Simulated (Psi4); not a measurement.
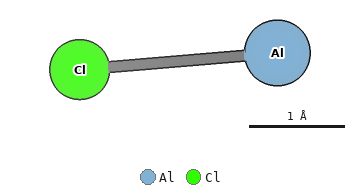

*The input geometry (ball-and-stick view, seen at a tilt). Sticks mark near contacts.*

# AlCl: property calculation

- system: AlCl (aluminium monochloride), SMILES [Al][Cl]
- method: CISD/cc-pCVDZ, RHF, sfX2C (Psi4 1.11)

Input file (alcl.in)
```
memory 1600 MB

molecule {
  0 1
  Al     0.000000     0.000000     0.000000
  Cl     0.000000     0.000000     2.130113
  no_reorient
  no_com
}

set scf_type pk
set freeze_core true
set opdm true
set relativistic x2c

e, wfn = energy('cisd/cc-pCVDZ', return_wfn=True)
oeprop(wfn, 'MULLIKEN_CHARGES', 'ESP_AT_NUCLEI', 'MBIS_CHARGES', 'QUADRUPOLE')
```

Command:
```bash
psi4 alcl.in alcl.out -n 1
```

Log
```
Psi4 1.11 release

Relativistic analytic gradients are not implemented yet, re-routing to finite differences.

   => Loading Basis Set <=

    Name: CC-PCVDZ
    Role: ORBITAL
    Keyword: BASIS

         ---------------------------------------------------------
                                   SCF
                              RHF Reference
                        1 Threads,   1525 MiB Core
         ---------------------------------------------------------

  ==> Geometry <==

    Molecular point group: c2v
    Full point group: C_inf_v

    Geometry (in Angstrom), charge = 0, multiplicity = 1:

       Center              X                  Y                   Z               Mass
    ------------   -----------------  -----------------  -----------------  -----------------
         AL           0.000000000000     0.000000000000     0.000000000000    26.981538530000
         CL           0.000000000000     0.000000000000     2.130113000000    34.968852682000

  Running in c2v symmetry.

  Rotational constants: A = ************  B =      0.10625  C =      0.10625 [cm^-1]
  Rotational constants: A = ************  B =   3185.15470  C =   3185.15470 [MHz]
  Nuclear repulsion =   54.902328448335837

  Charge       = 0
  Multiplicity = 1
  Electrons    = 30
  Nalpha       = 15
  Nbeta        = 15

  ==> Algorithm <==

  SCF Algorithm Type is PK.
  DIIS enabled.
  MOM disabled.
  Fractional occupation disabled.
  Guess Type is SAD.
  Energy threshold   = 1.00e-08
  Density threshold  = 1.00e-08
  Integral threshold = 1.00e-12

  ==> Primary Basis <==

  Basis Set: CC-PCVDZ
    Blend: CC-PCVDZ
    Number of shells: 22
    Number of basis functions: 54
    Number of Cartesian functions: 58
    Spherical Harmonics?: true
    Max angular momentum: 2

   => Loading Basis Set <=

    Name: (CC-PCVDZ AUX)
    Role: DECON
    Keyword: BASIS_RELATIVISTIC

  ==> Integral Setup <==

  Using in-core PK algorithm.
   Calculation information:
      Number of atoms:                   2
      Number of AO shells:              22
      Number of primitives:            106
      Number of atomic orbitals:        58
      Number of basis functions:        54

      Integral cutoff                 1.00e-12
      Number of threads:                 1

  Performing in-core PK
  Using 2206710 doubles for integral storage.
  We computed 30580 shell quartets total.
  Whereas there are 32131 unique shell quartets.

  ==> DiskJK: Disk-Based J/K Matrices <==

    J tasked:                  Yes
    K tasked:                  Yes
    wK tasked:                  No
    Memory [MiB]:             1144
    Schwarz Cutoff:          1E-12

 OEINTS: Using relativistic (X2C) overlap, kinetic, and potential integrals.
         ------------------------------------------------------------
         Spin-Free X2C Integrals at the One-Electron Level (SFX2C-1e)
         ------------------------------------------------------------

  ==> X2C Options <==

    Computational Basis: CC-PCVDZ
    X2C Basis: (CC-PCVDZ AUX)
    The X2C Hamiltonian will be computed in the X2C Basis

    Comparing only 26 out of 52 elements of H_Dirac

    Comparing only 12 out of 22 elements of H_Dirac

    Comparing only 12 out of 22 elements of H_Dirac

    The 1-norm of |H_X2C - H_Dirac| is: 18.841391895602

    WARNING: The X2C and Dirac Hamiltonians have substatially different eigenvalues!
             This is probably caused by the recontraction of the basis set.

  Minimum eigenvalue in the overlap matrix is 2.8137480097E-02.
  Reciprocal condition number of the overlap matrix is 9.8503960491E-03.
    Using symmetric orthogonalization.

  ==> Pre-Iterations <==

  SCF Guess: Superposition of Atomic Densities via on-the-fly atomic UHF (no occupation information).

   -------------------------
    Irrep   Nso     Nmo
   -------------------------
     A1        26      26
     A2         4       4
     B1        12      12
     B2        12      12
   -------------------------
    Total      54      54
   -------------------------

  ==> Iterations <==

                        Total Energy        Delta E     RMS |[F,P]|

   @RHF iter SAD:  -702.55815796306319   -7.02558e+02   0.00000e+00
   @RHF iter   1:  -703.12085458885065   -5.62697e-01   8.41600e-03 DIIS/ADIIS
   @RHF iter   2:  -703.13679545017385   -1.59409e-02   3.21659e-03 DIIS/ADIIS
   @RHF iter   3:  -703.13948534610734   -2.68990e-03   2.68764e-04 DIIS/ADIIS
   @RHF iter   4:  -703.13953398799060   -4.86419e-05   7.32288e-05 DIIS
   @RHF iter   5:  -703.13954058020249   -6.59221e-06   1.87185e-05 DIIS
   @RHF iter   6:  -703.13954120830329   -6.28101e-07   4.09384e-06 DIIS
   @RHF iter   7:  -703.13954123698386   -2.86806e-08   1.10852e-06 DIIS
   @RHF iter   8:  -703.13954123878500   -1.80114e-09   2.46066e-07 DIIS
   @RHF iter   9:  -703.13954123884025   -5.52518e-11   3.76991e-08 DIIS
   @RHF iter  10:  -703.13954123884128   -1.02318e-12   5.11718e-09 DIIS
  Energy and wave function converged.

  ==> Post-Iterations <==

    Orbital Energies [Eh]
    ---------------------

    Doubly Occupied:

       1A1  -105.124081     2A1   -58.629581     3A1   -10.594069
       4A1    -7.995790     1B2    -7.994229     1B1    -7.994229
       5A1    -4.947031     6A1    -3.235728     2B1    -3.234734
       2B2    -3.234734     7A1    -1.074142     8A1    -0.546149
       3B1    -0.457962     3B2    -0.457962     9A1    -0.330249

    Virtual:

       4B1     0.038734     4B2     0.038734    10A1     0.123477
      11A1     0.267196     5B1     0.341800     5B2     0.341800
      12A1     0.380122     1A2     0.402524    13A1     0.402524
       6B1     0.432258     6B2     0.432258    14A1     0.503114
       7B1     0.804972     7B2     0.804972    15A1     0.862830
      16A1     0.985901     2A2     0.985901    17A1     1.009478
       8B1     1.093114     8B2     1.093114    18A1     1.443810
       9B2     5.336257     9B1     5.336257    19A1     5.489167
      20A1     8.568767    21A1     8.849096     3A2     8.849096
      10B1     8.855977    10B2     8.855977    22A1     8.865634
      11B1    12.329321    11B2    12.329321    23A1    12.365325
      24A1    16.005026     4A2    16.005026    12B2    16.011842
      12B1    16.011842    25A1    16.036053    26A1    19.109429

    Final Occupation by Irrep:
             A1    A2    B1    B2
    DOCC [     9,    0,    3,    3 ]
    NA   [     9,    0,    3,    3 ]
    NB   [     9,    0,    3,    3 ]

  @RHF Final Energy:  -703.13954123884128

   => Energetics <=

    Nuclear Repulsion Energy =             54.9023284483358367
    One-Electron Energy =               -1084.3824012909963130
    Two-Electron Energy =                 326.3405316038193291
    Total Energy =                       -703.1395412388412751

Computation Completed

Properties will be evaluated at   0.000000,   0.000000,   0.000000 [a0]

Properties computed using the SCF density matrix

 Multipole Moments:

 ------------------------------------------------------------------------------------
     Multipole            Electronic (a.u.)      Nuclear  (a.u.)        Total (a.u.)
 ------------------------------------------------------------------------------------

 L = 1.  Multiply by 2.5417464519 to convert [e a0] to [Debye]
 Dipole X            :          0.0000000            0.0000000            0.0000000
 Dipole Y            :          0.0000000            0.0000000            0.0000000
 Dipole Z            :        -69.0390333           68.4306132           -0.6084201
 Magnitude           :                                                    0.6084201

 ------------------------------------------------------------------------------------

	total time  =          1 seconds =       0.02 minutes
   => Loading Basis Set <=

    Name: (CC-PCVDZ AUX)
    Role: DECON
    Keyword: BASIS_RELATIVISTIC

 MINTS: Wrapper to libmints.

   Calculation information:
      Number of threads:                 1
      Number of atoms:                   2
      Number of AO shells:              22
      Number of SO shells:              22
      Number of primitives:            106
      Number of atomic orbitals:        58
      Number of basis functions:        54

      Number of irreps:                  4
      Integral cutoff                 1.00e-12
      Number of functions per irrep: [  26    4   12   12 ]

 OEINTS: Overlap, kinetic, potential, dipole, and quadrupole integrals
         stored in file 35.

      Computing two-electron integrals...done
      Computed 228038 non-zero two-electron integrals.
        Stored in file 33.

        ==> Transform all two-electron integrals <==

	Presorting SO-basis two-electron integrals.
	Sorting File: SO Ints (nn|nn) nbuckets = 1
	Constructing frozen core operators
	Starting first half-transformation.
	Sorting half-transformed integrals.
	First half integral transformation complete.
	Starting second half-transformation.
	Two-electron integral transformation complete.

	total time  =          0 seconds =       0.00 minutes

        **********************************************************
        *                                                        *
        *                   CCSD Integral Sort                   *
        *                                                        *
        **********************************************************

        CC integral sort will use                     27.85 mb

        Number of (ab|cd) temporary files:                2
        Number of (ab|ci) temporary files:                3
        Starting temporary file number:                 270

        Initial sort........done.

        Sort (IJ|KL)........done.
        Sort (IJ|KA) 1/2....done.
        Sort (IJ|KA) 2/2....done.
        Sort (IA|JB)........done.
        Sort (IJ|AB)........done.
        Sort (IA|BC) 1/3....done.
        Sort (IA|BC) 2/3....done.
        Sort (IA|BC) 3/3....done.
        Sort (AB|CD) 1/2....done.
        Sort (AB|CD) 2/2....done.

	total time  =          0 seconds =       0.00 minutes

        *******************************************************
        *                                                     *
        *                        CISD                         *
        *      Singles Doubles Configuration Interaction      *
        *                                                     *
        *                                                     *
        *******************************************************

  ==> Input parameters <==

        Freeze core orbitals?                 yes
        Use frozen natural orbitals?           no
        r_convergence:                  1.000e-07
        e_convergence:                  1.000e-06
        Number of DIIS vectors:                 8
        Number of frozen core orbitals:        10
        Number of active occupied orbitals:     5
        Number of active virtual orbitals:     39
        Number of frozen virtual orbitals:      0

  ==> Memory <==

        available memory =                           1525.88 mb
        minimum memory requirements for QCISD =         0.90 mb
        (T) algorithm:                                  0.62 mb (low-memory)
        memory requirements for QCISD(T) =              0.62 mb

  ==> Define tiling <==

        v(ab,cd) diagrams will be evaluated in   1 blocks.
        v(ab,ci) diagrams will be evaluated in   1 blocks over ov2.
        v(ab,ci) diagrams will be evaluated in   1 blocks over ov.

  Allocate cpu memory (     5.54 mb).....done.
  Initialize cpu memory..................done.

  Begin CISD iterations

   Iter  DIIS          Energy       d(Energy)          |d(T)|     time
      0   0 1   -0.1819078443   -0.1819078443    0.2573155065        0
      1   1 1   -0.1859629077   -0.0040550634    0.0391803145        0
      2   2 1   -0.1895349150   -0.0035720073    0.0142204506        0
      3   3 1   -0.1900002133   -0.0004652984    0.0052622446        1
      4   4 1   -0.1900599750   -0.0000597616    0.0010595419        0
      5   5 1   -0.1900626539   -0.0000026789    0.0002870280        0
      6   6 1   -0.1900628767   -0.0000002228    0.0000739900        0
      7   7 1   -0.1900628915   -0.0000000148    0.0000229037        0
      8   8 1   -0.1900628932   -0.0000000016    0.0000060001        0
      9   8 2   -0.1900628933   -0.0000000001    0.0000015044        0
     10   8 3   -0.1900628933   -0.0000000000    0.0000003903        0
     11   8 4   -0.1900628933   -0.0000000000    0.0000001006        0
     12   8 5   -0.1900628933   -0.0000000000    0.0000000231        0

  CISD iterations converged!

  CISD variational energy:      -0.190062893280
  CISD transition energy:       -0.190062893299

        OS SCS-MP2 correlation energy:          -0.164551488551
        SS SCS-MP2 correlation energy:          -0.014927201273
        SCS-MP2 correlation energy:             -0.179478689824
      * SCS-MP2 total energy:                 -703.319019928666

        OS MP2 correlation energy:              -0.137126240460
        SS MP2 correlation energy:              -0.044781603818
        MP2 correlation energy:                 -0.181907844278
      * MP2 total energy:                     -703.321449083119

        OS CISD correlation energy:             -0.149557111463
        SS CISD correlation energy:             -0.040505781836
        CISD correlation energy:                -0.190062893280
      * CISD total energy:                    -703.329604132121

  Total time for CISD iterations:       0.05 s (user)
                                        0.05 s (system)
                                           1 s (total)

  Time per iteration:                   0.00 s (user)
                                        0.00 s (system)
                                        0.08 s (total)

	total time  =          1 seconds =       0.02 minutes

Properties will be evaluated at   0.000000,   0.000000,   0.000000 [a0]
OEProp: No title given, name of density matrix used for the following properties is 'CEPA unrelaxed density'

 Electrostatic potentials at the nuclear coordinates:
 ---------------------------------------------
   Center     Electrostatic Potential (a.u.)
 ---------------------------------------------
    1 AL           -44.581751087096
    2 CL           -64.702927884150
 ---------------------------------------------

 Multipole Moments:

 ------------------------------------------------------------------------------------
     Multipole            Electronic (a.u.)      Nuclear  (a.u.)        Total (a.u.)
 ------------------------------------------------------------------------------------

 L = 1.  Multiply by 2.5417464519 to convert [e a0] to [Debye]
 Dipole X            :          0.0000000            0.0000000            0.0000000
 Dipole Y            :          0.0000000            0.0000000            0.0000000
 Dipole Z            :        -68.9776814           68.4306132           -0.5470682
 Magnitude           :                                                    0.5470682

 L = 2.  Multiply by 1.3450342976 to convert [e a0^2] to [Debye ang]
 Quadrupole XX       :        -17.9951785            0.0000000          -17.9951785
 Quadrupole XY       :          0.0000000            0.0000000            0.0000000
 Quadrupole XZ       :          0.0000000            0.0000000            0.0000000
 Quadrupole YY       :        -17.9951785            0.0000000          -17.9951785
 Quadrupole YZ       :          0.0000000            0.0000000            0.0000000
 Quadrupole ZZ       :       -299.1191899          275.4558128          -23.6633770
 Traceless XX        :         93.7080038          -91.8186043            1.8893995
 Traceless YY        :         93.7080038          -91.8186043            1.8893995
 Traceless ZZ        :       -187.4160075          183.6372086           -3.7787990

 ------------------------------------------------------------------------------------
  Mulliken Charges: (a.u.)
   Center  Symbol    Alpha    Beta     Spin     Total
       1    AL     6.34821  6.34821  0.00000  0.30359
       2    CL     8.65179  8.65179  0.00000 -0.30359

   Total alpha = 15.00000, Total beta = 15.00000, Total charge = -0.00000

  ==> Computing MBIS Charges <==

  Electron Count from Grid (Expected Number): 30.00000 (30.00000)
  Difference:  0.00000

  MBIS Charges: (a.u.)
   Center  Symbol  Z      Pop.       Charge
      1      AL   13   12.603755    0.396245
      2      CL   17   17.396249   -0.396249

  MBIS Dipoles: [e a0]
   Center  Symbol  Z        X           Y           Z
      1      AL   13   -0.000000   -0.000000    0.734221
      2      CL   17   -0.000000    0.000000    0.313729

  MBIS Quadrupoles: [e a0^2]
   Center  Symbol  Z      XX        XY        XZ        YY        YZ        ZZ
      1      AL   13   -8.0641    0.0000    0.0000   -8.0641   -0.0000   -9.8302
      2      CL   17   -9.9311   -0.0000   -0.0000   -9.9311    0.0000   -9.9384

  MBIS Octupoles: [e a0^3]
   Center  Symbol  Z      XXX       XXY       XXZ       XYY       XYZ       XZZ       YYY       YYZ       YZZ       ZZZ
      1      AL   13   -0.0000   -0.0000    2.2776   -0.0000   -0.0000   -0.0000    0.0000    2.2776    0.0000    4.2884
      2      CL   17    0.0000    0.0000    0.5671    0.0000    0.0000    0.0000    0.0000    0.5671    0.0000    1.9807

  MBIS Radial Moments:
   Center  Symbol  Z      [a0^2]      [a0^3]      [a0^4]
      1      AL   13   25.958391   84.308155   337.711939
      2      CL   17   29.800583   70.950440   202.000003

  MBIS Valence Widths: [a0]
   Center  Symbol  Z     Width
      1      AL   13    0.785236
      2      CL   17    0.531756

  MBIS Valence Charges: (a.u.)
   Center  Symbol  Z     Charge
      1      AL   13   -3.229603
      2      CL   17   -8.795141

    Psi4 run time: 0:00:02.74
```

Key numbers

```tsv
quantity	value
outcome	converged
total energy	−703.329604 hartree
SCF energy	−703.139541 hartree
MP2 energy	−703.321449 hartree
correlation energy	−0.190063 hartree
basis functions	54
hardware	1 thread of AMD EPYC (Zen 5), 16 GiB of memory available, shared host
wall time	3.6 s
peak memory	0.34 GiB
```
